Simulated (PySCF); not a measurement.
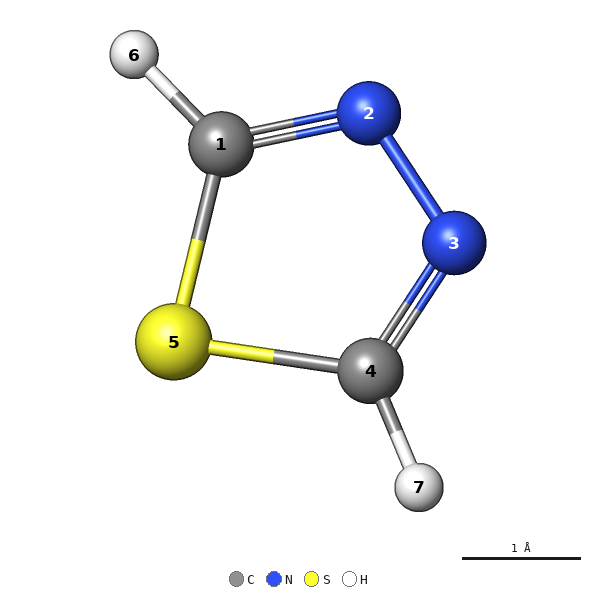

Atoms carry their numbers in the input. The computed structure is the end point of a PBE0-D3(BJ)/def2-SVP optimisation. No frequency run is at hand to confirm it as a minimum.

List the bonds and their lengths.

```tsv
bond	length (Å)	order
C1–N2	1.296	aromatic
C1–S5	1.727	aromatic
C1–H6	1.091	single
N2–N3	1.347	aromatic
N3–C4	1.297	aromatic
C4–S5	1.726	aromatic
C4–H7	1.091	single
```

Timing: the PBE0-D3(BJ)/def2-SVP geometry optimisation behind this (7 atoms in its input) took 24 s (wall time) on one thread (processor not recorded).
